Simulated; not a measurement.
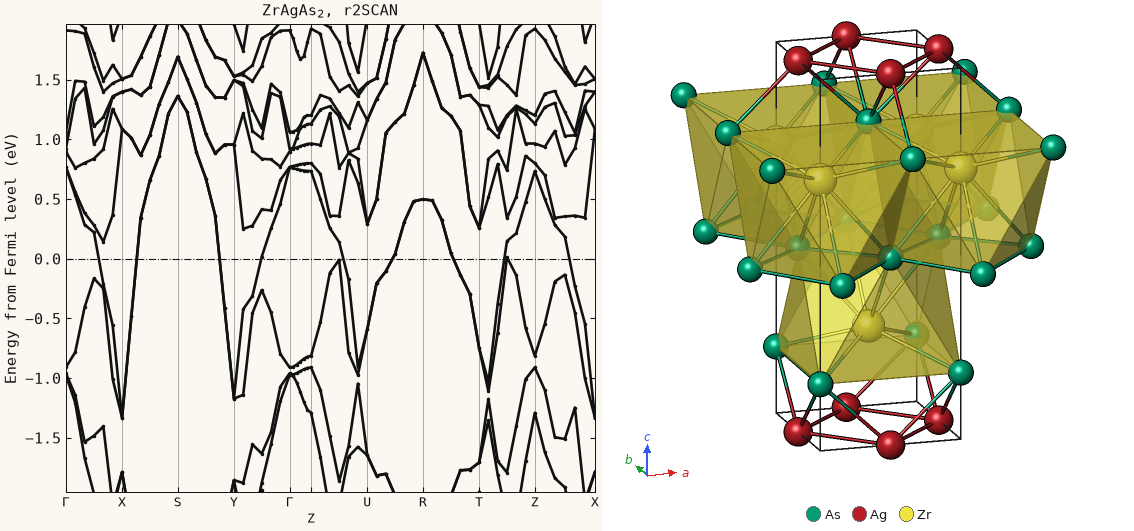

Band structure, beside the structure. Energies are counted from the Fermi level. The path runs straight from each named point to the next. The path has few k points, so lines between them are rough.

Calculation on ZrAgAs₂, space group Pmmn, 8 atoms in the cell.

Method: DFT with r2SCAN, PAW plane waves, no spin polarisation, 9×9×4 k mesh, cold smearing of 0.27 eV.

**Does this material conduct, going by its bands?**

A metal: bands cross the Fermi level along this path.

The structure was built from a prototype or by substitution, so it need not be a known phase. The atoms aren't at rest in this cell (largest force 1.6 eV/Å), so the relaxed material can differ.

The run behind this (8 atoms in its input) took 2.2 min on one thread (processor not recorded). The program was a development build.
